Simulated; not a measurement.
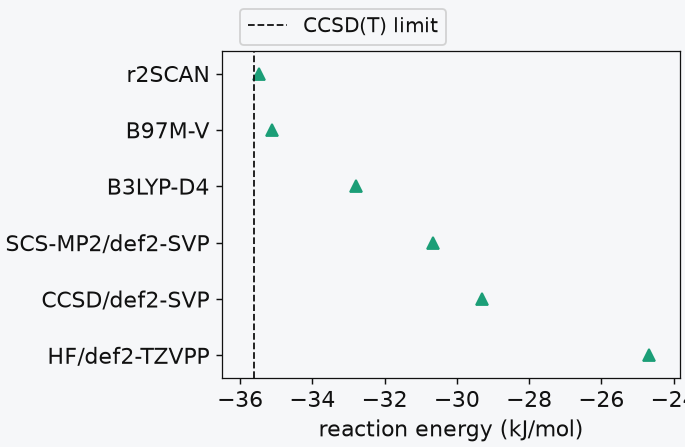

Electronic reaction energy of CH₇AlN₂O (C[O][Al]([NH2])[NH2]) + C₂H₆OS (CC(O)S) → C₃H₈OS (COC(C)S) + AlN₂H₅O ([NH2][Al]([NH2])[OH]) (SMILES in brackets) at several levels (functionals in def2-TZVPP unless a basis is named), isolated molecules at PBE0-D4 triple-zeta geometries, minima by their frequencies, no zero-point or thermal terms. The line is frozen-core CCSD(T) at the basis limit (MP2 extrapolated from triple and quadruple zeta, plus CCSD(T) less MP2 in a smaller set). No dispersion term is added to r2SCAN. The distance of SCS-MP2/def2-SVP and CCSD/def2-SVP to the limit includes basis error.

Q: What do zero-point energy and temperature add?

A: Zero-point change 0.1 kJ/mol; at 298.15 K and 1 bar the CCSD(T) limit plus thermal terms gives an enthalpy of reaction of −36.8 and a free energy of −29.9 kJ/mol (harmonic PBE0-D4 modes, ideal gas).

Q: Give the values.

A:
| level | kJ/mol | less CCSD(T) limit |
| --- | --- | --- |
| r2SCAN | −35.5 | 0.2 |
| B97M-V | −35.1 | 0.5 |
| B3LYP-D4 | −32.8 | 2.8 |
| SCS-MP2/def2-SVP | −30.7 | 5.0 |
| CCSD/def2-SVP | −29.3 | 6.3 |
| HF/def2-TZVPP | −24.7 | 10.9 |
| CCSD(T) limit | −35.6 | 0.0 |

Known limits of this run: one conformer of each flexible molecule.
